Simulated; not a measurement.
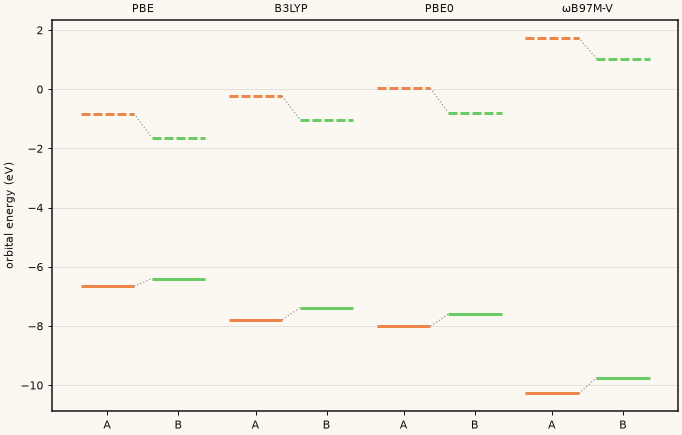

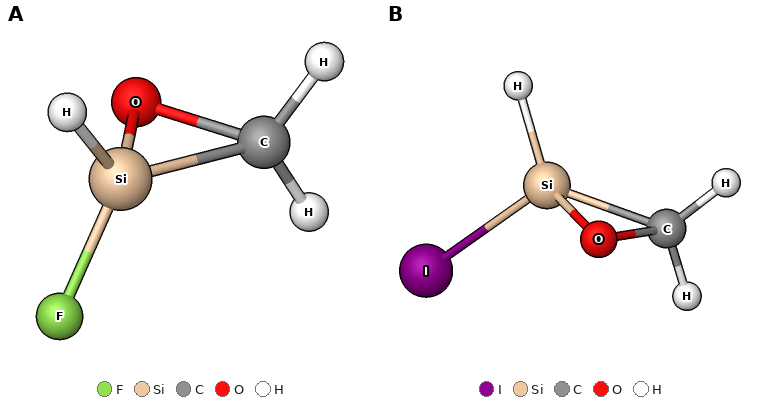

One change: A, CH₃FOSi (SMILES F[Si@H]1CO1), becomes B, CH₃IOSi (SMILES I[Si@@H]1CO1). F on Si is replaced by I. HOMO (solid) and LUMO (dashed) computed in def2-TZVPP at PBE0-D4/def2-TZVP geometries, both minima by their frequencies, gas phase. Empty levels above zero depend strongly on the basis.

What does the change do to HOMO and LUMO?

PBE: the HOMO rises by 0.25 eV, the LUMO falls by 0.81 eV, and the separation goes from 5.83 to 4.76 eV. B3LYP: the HOMO rises by 0.41 eV, the LUMO falls by 0.79 eV, and the separation goes from 7.55 to 6.35 eV. PBE0: the HOMO rises by 0.40 eV, the LUMO falls by 0.83 eV, and the separation goes from 8.04 to 6.81 eV. ωB97M-V: the HOMO rises by 0.53 eV, the LUMO falls by 0.71 eV, and the separation goes from 12.02 to 10.78 eV.

Do the functionals agree on the effect?

They agree on the direction for both levels; the HOMO shift lies between 0.25 and 0.53 eV and the LUMO shift between −0.83 and −0.71 eV, while the separations themselves differ by up to 6.2 eV between functionals.

Caveats: core potentials past krypton; spin-orbit coupling is left out, and with I it can shift these values.
